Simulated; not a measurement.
# Simulated STM of 1T-TiO2 on Ti(0001), part 3 of 3

Wanted: filled- and empty-state images of 1T-TiO2 on Ti(0001).

Plane-wave DFT, PBE-D3(BJ), built-in PAW (the session's first sound run).

So far, work function, upper face (eV): step 2 (relaxation, PBE D3(BJ)) 5.24; step 3 (images and spectra, PBE D3(BJ)) 5.26; step 4 (another functional: hamiltonian.xc = "lda") 5.69.

## Step 5: Another functional: hamiltonian.xc = "rpbe"

This step: plane-wave DFT, RPBE, built-in PAW; Tersoff-Hamann images, but for the change named below.

The geometry is kept and the functional is RPBE; other changes against the main runs: but for the change named below files and no dispersion term, which doesn't act on the electrons.

Contents of input.yaml:

```yaml
crystal:
  lattice:
    - [2.99, 0.0, 0.0]
    - [-1.495, 2.5894159573, 0.0]
    - [0.0, 0.0, 28.7880921231]
  atoms:
    - { symbol: Ti, position: [0.3333333333, 0.6666666667, 0.2952609698] }
    - { symbol: Ti, position: [0.0, 0.0, 0.3766244721] }
    - { symbol: Ti, position: [0.3333333333, 0.6666666667, 0.4543670298] }
    - { symbol: Ti, position: [0.0, 0.0, 0.5321864191] }
    - { symbol: O, position: [0.0, 0.0, 0.5994375604] }
    - { symbol: Ti, position: [0.3333333333, 0.6666666667, 0.6395464959] }
    - { symbol: O, position: [0.6666666667, 0.3333333333, 0.6716792432] }
kpoints:
  mp_grid: { grid: [24, 24, 1] }
hamiltonian:
  xc: rpbe
scf:
  occupations: { method: fermi_dirac, width: 0.05 }
  convergence: { dr2_threshold: 1.0e-09 }
  n_extra_bands: 17
efield:
  axis: 3
  dipole_correction: true
  ramp_position: 0.97
  ramp_width: 0.06
output:
  band_densities: [{ e_range: [-0.7, 0] }, { e_range: [0, 0.7] }]
  write_potential: true
  write_density: true
  volumetric_format: npy
```

On the command line:

```
$ dft run input.yaml --threads 4 --pin off --max-ram 6144MiB --backend cpu --events-out ev --progress --plain --runs-dir out
```

Numbers of over 12 decimals in the logs are rounded to 6 here.

The program printed:

```text
[...]
Crystal: 7 atoms, lattice volume = 222.888 Å³
Basis set: ecut = 420 eV, 4237 PW (Γ)
Bands: 53, of which v1, the nominal top of the filled ones, is band 36 counted from 1 (35 counted from 0)
Symmetry: 6 space group operations
[...]
k-points: 61 of 576 (time reversal used)
[...]
SCF iter   1: F=—  HF=-13661.419995 eV  |F-HF|=—  |Δ(HF+E_count)|=         —  Δρ=1.29e-2  dr2=3.75e0  ethr=1.77e-3  p=-0.047 e·Å  D=-3.84e-2 V/Å  ΔV_dip=1.11 eV  dr2_dipole=7.14e-1  V_vac-E_F(+/−)=4.99/3.88 eV  ⟨swp⟩=6.7  Hψ=13514  notcnv=0  defer=53
[...]
SCF iter  12: F=-13661.362897 eV  HF=-13661.362897 eV  |F-HF|=1.82e-12  |Δ(HF+E_count)|=   3.98e-9  Δρ=4.20e-7  dr2=8.00e-10  ethr=1.39e-12  p=-0.035 e·Å  D=-2.81e-2 V/Å  ΔV_dip=0.81 eV  dr2_dipole=2.71e-11  V_vac-E_F(+/−)=5.08/4.27 eV  ⟨swp⟩=10.0  Hψ=11040  notcnv=0
SCF 1 converged in 12 iterations: F = -13661.362897 eV  dr2 = 8.00e-10
[...]
SCF converged after 12 iterations
Free energy (F): -13661.362897 eV
[...]
Internal energy: -13661.260776 eV  (E = F + TS)
E sigma→0 (E₀):  -13661.311836 eV
Entropy (-TS):   -0.102121 eV (-14.589 meV/atom)
Fermi energy:    3.404011 eV
Dipole field:    D = -0.028094 V/Å  (p = -0.034605 e·Å, saw-weighted, corrected)
Work function:   Φ+ = 5.0833 eV   Φ− = 4.2746 eV
[...]
--- Band table (eV; the first three rows and the last of 61) ---
  k-point 0: bands = [... 32 lower, 3.3758, 3.5321, 3.5321, 3.7094, 3.9113, 3.9113, 4.0328, 4.0510, ... 13 higher]
  k-point 1: bands = [... 32 lower, 3.3673, 3.5212, 3.5608, 3.6806, 3.8648, 3.9361, 3.9517, 4.0449, ... 13 higher]
  k-point 2: bands = [... 32 lower, 3.3235, 3.4857, 3.6036, 3.6411, 3.7018, 3.8661, 3.9373, 4.0072, ... 13 higher]
  k-point 60: bands = [... 32 lower, 2.1690, 2.7053, 2.8327, 3.2861, 3.3662, 3.4993, 3.5996, 3.7002, ... 13 higher]
--- Band densities, each state counted as filled ---
  window                                       electrons  max residual (eV)  cut levels
  e_range: [-0.7, 0]                            4.791667             7.4e-6           0
  e_range: [0, 0.7]                             7.159722             4.5e-4           0
```

The job ended after 27 s (4 threads of Arm Neoverse V1, shared host; peak memory 1.1 GiB).

This step gave:

| Quantity | Value |
| --- | --- |
| energy at zero smearing | -13661.3118 eV |
| work function, upper face | 5.083 eV |
| work function, lower face | 4.275 eV |
| dipole along the normal | -0.03460 e·Å |
| decay constant at -0.7 V | 1.412 Å⁻¹ |
| decay constant at +0.7 V | 1.247 Å⁻¹ |
| step between the vacuum levels | 0.8088 eV |

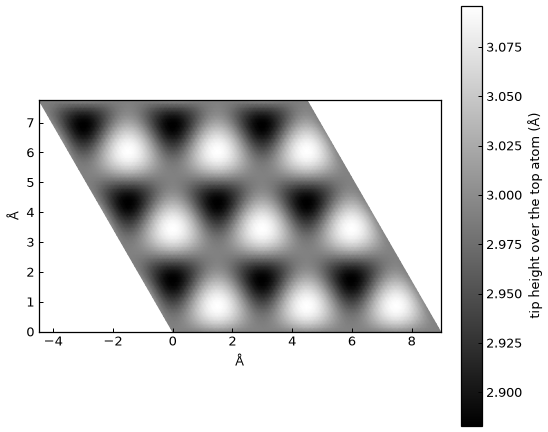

Tip height over the top atom over a1 and a2. Constant current at the density 6.197e-06 e/Å^3, sample bias -0.7 V. The cell is repeated, with its origin at the lower left corner.

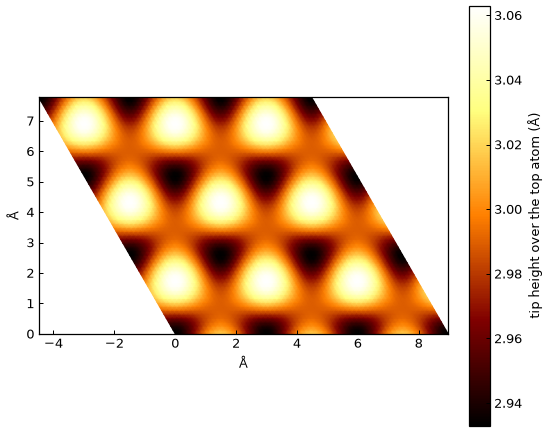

Tip height over the top atom over a1 and a2. Constant current at the density 7.792e-06 e/Å^3, sample bias +0.7 V. The cell is repeated, with its origin at the lower left corner.

The work function comes to 5.08 eV, -0.18 eV from the first level.

## Step 6: Varying the input

This step: plane-wave DFT, PBE-D3(BJ), built-in PAW; Tersoff-Hamann images.

A run with a changed input: it repeats the earlier run that gave the images with kpoints.mp_grid.grid from [24, 24, 1] to [6, 6, 1]; its output block differs too.

input.yaml: that of step 5 with these lines changed.

```diff
@@ -14,5 +14,6 @@
 kpoints:
-  mp_grid: { grid: [24, 24, 1] }
+  mp_grid: { grid: [6, 6, 1] }
 hamiltonian:
-  xc: rpbe
+  xc: pbe
+  dispersion: d3bj
 scf:
```

The program printed:

```text
[...]
Crystal: 7 atoms, lattice volume = 222.888 Å³
Basis set: ecut = 420 eV, 4237 PW (Γ)
Bands: 53, of which v1, the nominal top of the filled ones, is band 36 counted from 1 (35 counted from 0)
Symmetry: 6 space group operations
[...]
k-points: 7 of 36 (time reversal used)
[...]
SCF iter   1: F=—  HF=-13638.694656 eV  |F-HF|=—  |Δ(HF+E_count)|=         —  Δρ=1.16e-2  dr2=2.88e0  ethr=1.77e-3  p=-0.047 e·Å  D=-3.84e-2 V/Å  ΔV_dip=1.11 eV  dr2_dipole=1.74e-1  V_vac-E_F(+/−)=5.11/4.01 eV  ⟨swp⟩=7.1  Hψ=1585  notcnv=0  defer=4
[...]
SCF iter  12: F=-13638.642409 eV  HF=-13638.642409 eV  |F-HF|=9.82e-11  |Δ(HF+E_count)|=   1.42e-9  Δρ=3.23e-7  dr2=2.67e-10  ethr=1.39e-12  p=-0.038 e·Å  D=-3.05e-2 V/Å  ΔV_dip=0.88 eV  dr2_dipole=6.32e-11  V_vac-E_F(+/−)=5.26/4.38 eV  ⟨swp⟩=10.3  Hψ=1062  notcnv=0
SCF 1 converged in 12 iterations: F = -13638.642409 eV  dr2 = 2.67e-10
[...]
SCF converged after 12 iterations
Free energy (F): -13638.642409 eV
[...]
Internal energy: -13638.538385 eV  (E = F + TS)
E sigma→0 (E₀):  -13638.590397 eV
Entropy (-TS):   -0.104024 eV (-14.861 meV/atom)
Fermi energy:    3.264275 eV
Dipole field:    D = -0.030507 V/Å  (p = -0.037578 e·Å, saw-weighted, corrected)
Work function:   Φ+ = 5.2591 eV   Φ− = 4.3809 eV
[...]
--- Band table (eV; the first three rows and the last of 7) ---
  k-point 0: bands = [... 32 lower, 3.2299, 3.4010, 3.4010, 3.5788, 3.7777, 3.7777, 3.9057, 3.9057, ... 13 higher]
  k-point 1: bands = [... 32 lower, 2.9121, 3.0300, 3.1913, 3.3536, 3.4539, 3.5928, 3.7632, 3.8553, ... 13 higher]
  k-point 2: bands = [... 32 lower, 2.1809, 2.4729, 2.6302, 3.2026, 3.2789, 3.7240, 3.9275, 3.9682, ... 13 higher]
  k-point 6: bands = [... 32 lower, 2.0305, 2.5768, 2.7024, 3.1602, 3.2219, 3.3501, 3.4649, 3.5533, ... 13 higher]
--- Band densities, each state counted as filled ---
  window                                       electrons  max residual (eV)  cut levels
  e_range: [-0.7, 0]                            5.000000             3.1e-6           0
  e_range: [0, 0.7]                             7.555556             3.3e-4           0
```

Elapsed: 3.2 s, on 4 threads; peak memory 0.57 GiB; 12 s of CPU time.

```tsv
quantity	this run	earlier run	difference
work function, upper face (eV)	5.259	5.261	-0.0022
work function, lower face (eV)	4.381	4.389	-0.0077
dipole along the normal (e·Å)	-0.03758	-0.03734	-2.3e-4
decay constant at -0.7 V (Å⁻¹)	1.405	1.433	-0.028
corrugation at -0.7 V, setpoint from 3 Å (Å)	0.1880	0.2096	-0.022
decay constant at +0.7 V (Å⁻¹)	1.291	1.275	0.015
corrugation at +0.7 V, setpoint from 3 Å (Å)	0.1212	0.1381	-0.017
```

What moves beyond 0.01 in its unit (for the dipole 0.5 % and 5e-5 e·Å, for corrugations under 0.1 Å a tenth of their size): decay constant at -0.7 V (-0.028 Å⁻¹), corrugation at -0.7 V, setpoint from 3 Å (-0.0216 Å), corrugation at +0.7 V, setpoint from 3 Å (-0.017 Å), decay constant at +0.7 V (+0.0155 Å⁻¹) and dipole along the normal (-0.000234 e·Å).

The change shows in the results, which are not taken further.

## Step 7: Varying the input

Another changed input: it repeats the earlier run that gave the images with accuracy to high and kpoints.mp_grid.grid from [24, 24, 1] to [19, 19, 1]; its output block differs too.

input.yaml: that of step 6 with these lines changed.

```diff
@@ -14,3 +14,3 @@
 kpoints:
-  mp_grid: { grid: [6, 6, 1] }
+  mp_grid: { grid: [19, 19, 1] }
 hamiltonian:
@@ -32 +32,2 @@
   volumetric_format: npy
+accuracy: high
```

The program printed:

```text
[...]
Crystal: 7 atoms, lattice volume = 222.888 Å³
Basis set: ecut = 420 eV, 4237 PW (Γ)
Bands: 53, of which v1, the nominal top of the filled ones, is band 36 counted from 1 (35 counted from 0)
Symmetry: 6 space group operations
[...]
k-points: 40 of 361 (time reversal used)
[...]
SCF iter   1: F=—  HF=-13638.690449 eV  |F-HF|=—  |Δ(HF+E_count)|=         —  Δρ=1.20e-2  dr2=3.02e0  ethr=1.77e-3  p=-0.047 e·Å  D=-3.84e-2 V/Å  ΔV_dip=1.11 eV  dr2_dipole=3.07e-1  V_vac-E_F(+/−)=5.11/4.01 eV  ⟨swp⟩=6.7  Hψ=8897  notcnv=0  defer=32
[...]
SCF iter  12: F=-13638.639128 eV  HF=-13638.639128 eV  |F-HF|=1.82e-11  |Δ(HF+E_count)|=  2.42e-10  Δρ=2.50e-7  dr2=2.42e-10  ethr=1.39e-12  p=-0.037 e·Å  D=-3.03e-2 V/Å  ΔV_dip=0.87 eV  dr2_dipole=2.71e-12  V_vac-E_F(+/−)=5.26/4.39 eV  ⟨swp⟩=9.1  Hψ=6831  notcnv=0
SCF 1 converged in 12 iterations: F = -13638.639128 eV  dr2 = 2.42e-10
[...]
SCF converged after 12 iterations
Free energy (F): -13638.639128 eV
[...]
Internal energy: -13638.537277 eV  (E = F + TS)
E sigma→0 (E₀):  -13638.588203 eV
Entropy (-TS):   -0.101851 eV (-14.550 meV/atom)
Fermi energy:    3.261075 eV
Dipole field:    D = -0.030317 V/Å  (p = -0.037343 e·Å, saw-weighted, corrected)
Work function:   Φ+ = 5.2616 eV   Φ− = 4.3888 eV
[...]
--- Band table (eV; the first three rows and the last of 40) ---
  k-point 0: bands = [... 32 lower, 3.2231, 3.3947, 3.3947, 3.5716, 3.7677, 3.7677, 3.9020, 3.9020, ... 13 higher]
  k-point 1: bands = [... 32 lower, 3.2100, 3.3760, 3.4404, 3.5251, 3.6958, 3.7911, 3.8070, 3.8745, ... 13 higher]
  k-point 2: bands = [... 32 lower, 3.1291, 3.3093, 3.3910, 3.4888, 3.5632, 3.6625, 3.7274, 3.9159, ... 13 higher]
  k-point 39: bands = [... 32 lower, 2.0880, 2.5597, 2.7125, 3.1436, 3.2163, 3.3694, 3.4644, 3.5771, ... 13 higher]
--- Band densities, each state counted as filled ---
  window                                       electrons  max residual (eV)  cut levels
  e_range: [-0.7, 0]                            4.925208             4.6e-6           0
  e_range: [0, 0.7]                             7.091413             2.3e-4           0
```

Run time: 18 s. Hardware: 4 threads; peak memory 0.89 GiB; 70 s of CPU time.

```tsv
quantity	this run	earlier run	difference
work function, upper face (eV)	5.262	5.261	2.7e-4
work function, lower face (eV)	4.389	4.389	2.5e-4
dipole along the normal (e·Å)	-0.03734	-0.03734	-1.9e-7
decay constant at -0.7 V (Å⁻¹)	1.445	1.433	0.011
corrugation at -0.7 V, setpoint from 3 Å (Å)	0.2161	0.2096	0.0064
decay constant at +0.7 V (Å⁻¹)	1.265	1.275	-0.010
corrugation at +0.7 V, setpoint from 3 Å (Å)	0.1386	0.1381	4.6e-4
```

What moves beyond 0.01 in its unit (for the dipole 0.5 % and 5e-5 e·Å, for corrugations under 0.1 Å a tenth of their size): decay constant at -0.7 V (+0.0114 Å⁻¹) and decay constant at +0.7 V (-0.0102 Å⁻¹).

The change shows in the results, which are not taken further.

## Step 8: Outcome

```
work function                                                       : 5.26 eV
filled states, sample bias -0.2 V, setpoint the mean density at 3 Å : corrugation 0.22 Å, highest over O
filled states, sample bias -0.2 V, setpoint the mean density at 5 Å : corrugation 0.089 Å, highest over O
filled states, sample bias -0.7 V, setpoint the mean density at 3 Å : corrugation 0.21 Å, highest over O
filled states, sample bias -0.7 V, setpoint the mean density at 5 Å : corrugation 0.079 Å, highest over O
filled states, sample bias -1.5 V, setpoint the mean density at 3 Å : corrugation 0.21 Å, highest over O
filled states, sample bias -1.5 V, setpoint the mean density at 5 Å : corrugation 0.079 Å, highest over O
empty states, sample bias +0.2 V, setpoint the mean density at 3 Å  : corrugation 0.10 Å, highest over Ti
empty states, sample bias +0.2 V, setpoint the mean density at 5 Å  : corrugation 0.0068 Å, too flat to name a site
empty states, sample bias +0.7 V, setpoint the mean density at 3 Å  : corrugation 0.14 Å, highest over Ti
empty states, sample bias +0.7 V, setpoint the mean density at 5 Å  : corrugation 0.012 Å, highest over Ti
empty states, sample bias +1.5 V, setpoint the mean density at 3 Å  : corrugation 0.23 Å, highest over O
empty states, sample bias +1.5 V, setpoint the mean density at 5 Å  : corrugation 0.030 Å, highest over O
```

In words: The bright spots lie over O in the filled states and over Ti or, by bias and height, over O in the empty states, with corrugations from 0.0068 to 0.23 Å. Between 3 and 5 Å the density falls as exp(−2κz) with κ from 1.19 to 1.44 Å⁻¹, so the current drops by a factor of 11 to 18 per ångström. The Tersoff-Hamann model takes an s-wave tip and leaves out forces between tip and sample. The metal is strained in the plane to fit the layer, and one registry was run.

[Logs are printed without paths, hosts, clocks, repeated set-up lines and the standing remarks that a program may print on its own settings, such as how far it seeks lower states.]

[Hosts, paths, dates, database ids (printed as entryN), source tags and the programs' standing remarks are cut or masked in the printed files.]
